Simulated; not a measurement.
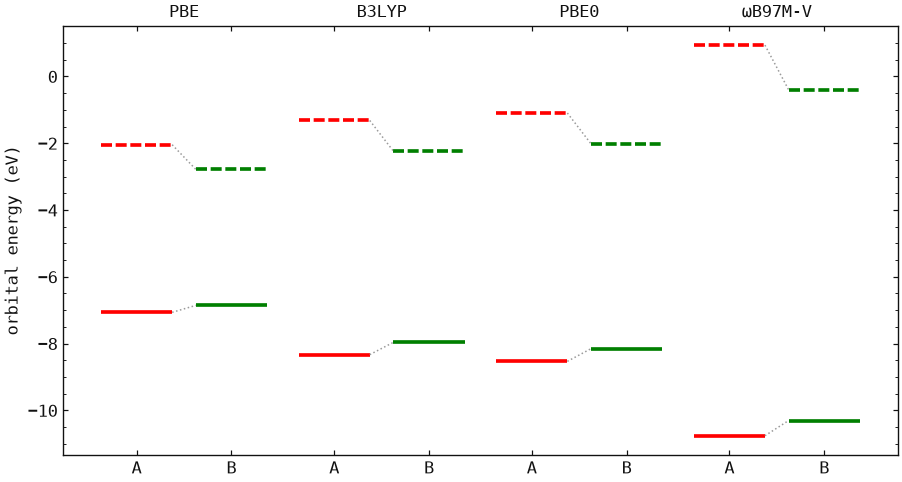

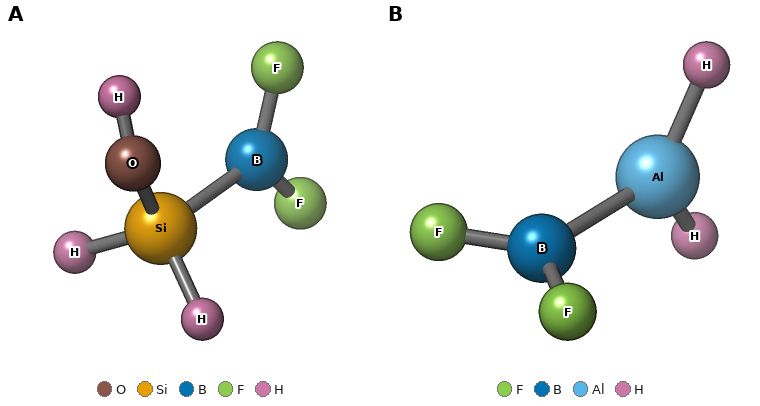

One change: A, BSiH₃OF₂ (SMILES O[SiH2]B(F)F), becomes B, AlBH₂F₂ (SMILES F[B](F)[AlH2]). SiH₃O (bound through Si) on B is replaced by AlH₂. HOMO (solid) and LUMO (dashed) computed in def2-TZVPP at PBE0-D4/def2-TZVP geometries, both minima by their frequencies, gas phase. Empty levels above zero depend strongly on the basis.

### What does the change do to HOMO and LUMO?

PBE: the HOMO rises by 0.21 eV, the LUMO falls by 0.74 eV, and the separation goes from 5.02 to 4.07 eV. B3LYP: the HOMO rises by 0.37 eV, the LUMO falls by 0.92 eV, and the separation goes from 7.01 to 5.72 eV. PBE0: the HOMO rises by 0.38 eV, the LUMO falls by 0.92 eV, and the separation goes from 7.44 to 6.13 eV. ωB97M-V: the HOMO rises by 0.46 eV, the LUMO falls by 1.34 eV, and the separation goes from 11.70 to 9.90 eV.

### Do the functionals agree on the effect?

They agree on the direction for both levels; the HOMO shift lies between 0.21 and 0.46 eV and the LUMO shift between −1.34 and −0.74 eV, while the separations themselves differ by up to 6.7 eV between functionals.

Caveats: one conformer of each flexible molecule.
